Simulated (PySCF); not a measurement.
**What a change does: NMR shielding calculation on C5H13NSi**

System: C5H13NSi.
Method of run A: GIAO PBE0/pcSseg-1 NMR shielding, non-relativistic, gas phase (PySCF 2.14.0).

The geometry comes from this level: GFN2-xTB. Text and figures count atoms from 1; the logs count them from 0 in places.

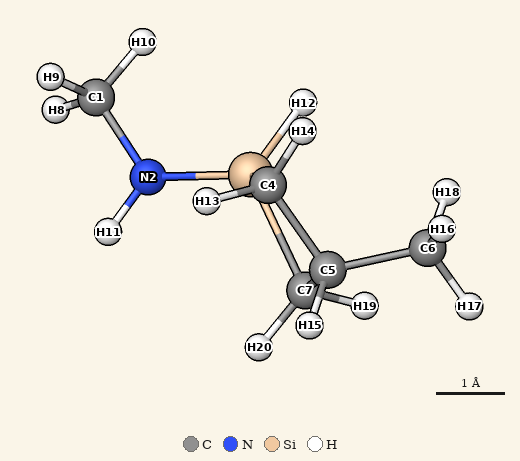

Figure 1. The structure as given in the input (ball-and-stick view, seen at a tilt; atoms are numbered from 1 in the order of the input). Bond lengths as drawn: C–C 1.52 to 1.55 Å, C–H 1.09 to 1.10 Å, C–N 1.44 Å, C–Si 1.90 to 1.92 Å, H–N 1.01 Å, H–Si 1.46 Å and N–Si 1.72 Å.

### The input, run A
```
{"job": {"kind": "nmr", "xc": "PBE0", "basis": "pcSseg-1"}, "charge": 0, "multiplicity": 1}
C      3.379098    -0.011071     0.092765
N      2.126236     0.638950    -0.198490
Si     0.629253    -0.185365    -0.345021
C     -0.635363    -0.448854     1.070806
C     -1.715491     0.298991     0.256377
C     -2.722907    -0.664213    -0.347935
C     -0.824951     0.939494    -0.828318
H      4.204712     0.547731    -0.352156
H      3.563843    -0.105528     1.168304
H      3.361764    -1.008511    -0.338192
H      2.117724     1.595610     0.121359
H      0.897879    -1.369609    -1.163863
H     -0.393659     0.076632     1.994546
H     -0.929548    -1.459847     1.344802
H     -2.249869     1.043810     0.853184
H     -3.296780    -1.163628     0.431074
H     -3.418574    -0.136586    -0.998390
H     -2.205864    -1.419313    -0.936339
H     -1.233064     0.842322    -1.830047
H     -0.659586     1.999664    -0.648408
```

The first line tells a small driver script what to run in PySCF; the rest is the geometry in Å.

Launched with:
```bash
OMP_NUM_THREADS=1 python <driver script> task.json out
```

Hardware: 1 CPU thread, shared host.

### Output (run A)
```
coarse grid: 16176 points
cycle   1  E = -542.0143426716  dE =  6.691e-01  |g| = 5.519e-01  |ddm| = 3.870e+00
cycle   2  E = -541.9811777855  dE =  3.316e-02  |g| = 6.679e-01  |ddm| = 1.119e+00
cycle   3  E = -542.0919251975  dE = -1.107e-01  |g| = 4.998e-02  |ddm| = 6.568e-01
cycle   4  E = -542.0923718582  dE = -4.467e-04  |g| = 2.261e-02  |ddm| = 5.854e-02
cycle   5  E = -542.0924817799  dE = -1.099e-04  |g| = 4.949e-03  |ddm| = 1.847e-02
cycle   6  E = -542.0924866008  dE = -4.821e-06  |g| = 1.468e-03  |ddm| = 5.039e-03
final grid: 148800 points
cycle   7  E = -542.1331373680  dE = -3.812e-05  |g| = 9.730e-03  |ddm| = 2.710e-02
cycle   8  E = -542.1331240856  dE =  1.328e-05  |g| = 1.212e-02  |ddm| = 2.006e-02
cycle   9  E = -542.1331619818  dE = -3.790e-05  |g| = 7.550e-04  |ddm| = 1.147e-02
cycle  10  E = -542.1331621019  dE = -1.201e-07  |g| = 2.548e-04  |ddm| = 8.939e-04
cycle  11  E = -542.1331621167  dE = -1.480e-08  |g| = 7.108e-05  |ddm| = 2.592e-04
cycle  12  E = -542.1331621176  dE = -8.690e-10  |g| = 2.656e-05  |ddm| = 6.976e-05
converged SCF energy = -542.1331621176

GIAO shielding tensors (ppm)
atom      isotropic    diamagn.    paramagn.     s11        s22        s33       span
  0 C      153.739     240.128     -86.389    131.531    142.727    186.960     55.428
  1 N      233.311     324.881     -91.570    211.090    233.416    255.427     44.337
  2 Si     354.887     880.621    -525.734    312.203    330.255    422.203    110.001
  3 C      154.695     256.631    -101.935    123.105    157.600    183.380     60.275
  4 C      162.193     252.509     -90.316    156.712    162.995    166.871     10.159
  5 C      157.539     247.692     -90.154    134.803    156.536    181.277     46.474
  6 C      159.341     255.854     -96.513    123.799    156.405    197.820     74.022
  7 H       28.719      25.611       3.108     23.522     26.418     36.217     12.695
  8 H       28.722      27.271       1.451     23.217     27.020     35.929     12.712
  9 H       29.136      27.677       1.459     25.122     27.669     34.616      9.494
 10 H       31.381      34.612      -3.231     21.930     31.819     40.394     18.463
 11 H       26.487      30.803      -4.316     22.402     26.589     30.468      8.066
 12 H       30.031      33.837      -3.805     26.742     28.255     35.097      8.355
 13 H       30.774      33.730      -2.957     26.378     29.480     36.463     10.084
 14 H       29.513      33.230      -3.717     25.637     27.402     35.499      9.863
 15 H       30.564      29.510       1.054     26.262     27.987     37.444     11.183
 16 H       30.585      29.429       1.156     26.281     28.017     37.459     11.178
 17 H       30.761      31.015      -0.254     27.461     30.177     34.645      7.183
 18 H       30.622      33.350      -2.729     26.245     29.149     36.471     10.226
 19 H       29.961      33.883      -3.923     26.566     28.362     34.954      8.387
```

The input of run B differs as follows (lines with − go, lines with + come):
```diff
+"pop": false
+"scf": {"level_shift": 0.2
+"conv": 1e-07}
```

What does this change do to the results?

The energy doesn't change within 0.01 kcal/mol. No shielding changes by as much as 0.05 ppm. The SCF takes 8 iterations against 12.

### Output (run B)
```
final grid: 148800 points
cycle   1  E = -542.0859789336  dE =  6.399e-01  |g| = 4.194e-01  |ddm| = 3.809e+00
cycle   2  E = -542.1128003012  dE = -2.682e-02  |g| = 3.113e-01  |ddm| = 5.794e-01
cycle   3  E = -542.1326576905  dE = -1.986e-02  |g| = 3.992e-02  |ddm| = 1.736e-01
cycle   4  E = -542.1330544365  dE = -3.967e-04  |g| = 2.166e-02  |ddm| = 5.588e-02
cycle   5  E = -542.1331579332  dE = -1.035e-04  |g| = 3.611e-03  |ddm| = 1.725e-02
cycle   6  E = -542.1331615978  dE = -3.665e-06  |g| = 1.249e-03  |ddm| = 5.449e-03
cycle   7  E = -542.1331620664  dE = -4.686e-07  |g| = 3.265e-04  |ddm| = 2.020e-03
cycle   8  E = -542.1331621098  dE = -4.342e-08  |g| = 9.539e-05  |ddm| = 8.141e-04
level shift removed, Fock matrix diagonalised once more
converged SCF energy = -542.1331621098

GIAO shielding tensors (ppm)
atom      isotropic    diamagn.    paramagn.     s11        s22        s33       span
  0 C      153.738     240.128     -86.389    131.531    142.726    186.958     55.428
  1 N      233.304     324.881     -91.577    211.086    233.408    255.418     44.332
  2 Si     354.882     880.622    -525.739    312.200    330.254    422.192    109.992
  3 C      154.694     256.632    -101.938    123.104    157.599    183.379     60.275
  4 C      162.196     252.508     -90.312    156.717    162.995    166.877     10.160
  5 C      157.536     247.693     -90.157    134.799    156.533    181.276     46.476
  6 C      159.340     255.855     -96.515    123.797    156.404    197.819     74.022
  7 H       28.719      25.611       3.108     23.522     26.418     36.217     12.695
  8 H       28.722      27.271       1.451     23.217     27.021     35.929     12.712
  9 H       29.136      27.677       1.459     25.122     27.669     34.616      9.494
 10 H       31.381      34.612      -3.231     21.930     31.818     40.393     18.463
 11 H       26.487      30.803      -4.316     22.403     26.589     30.468      8.065
 12 H       30.032      33.836      -3.805     26.742     28.255     35.098      8.356
 13 H       30.774      33.730      -2.957     26.379     29.480     36.463     10.084
 14 H       29.513      33.229      -3.717     25.636     27.402     35.499      9.863
 15 H       30.564      29.510       1.054     26.262     27.987     37.444     11.182
 16 H       30.585      29.429       1.156     26.281     28.016     37.459     11.178
 17 H       30.761      31.015      -0.254     27.461     30.177     34.645      7.183
 18 H       30.622      33.350      -2.728     26.245     29.149     36.472     10.226
 19 H       29.961      33.883      -3.923     26.566     28.362     34.954      8.388
```

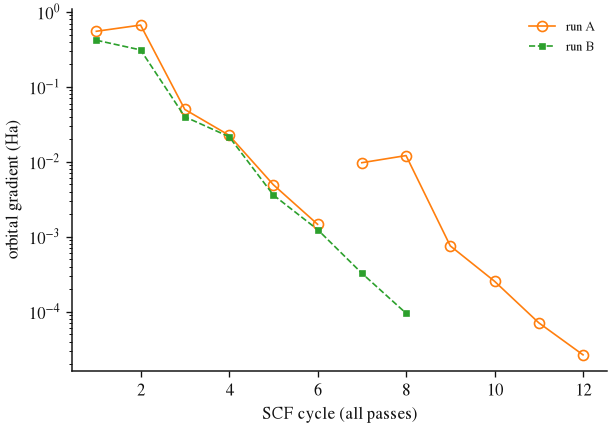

Figure 2. Convergence of the two runs: orbital gradient against the SCF cycle. A break in a curve parts two SCF passes (coarse and final grid). Run A takes 12 cycles in all, and run B takes 8.

### The two runs side by side

```tsv
quantity	run A	run B
outcome	converged	converged
total energy (hartree)	−542.133162	−542.133162
HOMO (eV)	−6.51	−6.51
LUMO (eV)	0.99	0.99
dipole moment (D)	1.32	1.32
shielding of C1 (ppm)	153.7	153.7
shielding of N2 (ppm)	233.3	233.3
shielding of Si3 (ppm)	354.9	354.9
shielding of C4 (ppm)	154.7	154.7
shielding of C5 (ppm)	162.2	162.2
shielding of C6 (ppm)	157.5	157.5
shielding of C7 (ppm)	159.3	159.3
SCF iterations	12	8
basis functions	191	191
wall time (shared host)	27 s	26 s
```

Hardware for the timed runs behind this: one thread of Intel Xeon Platinum 8488C. The machines were shared with other jobs.
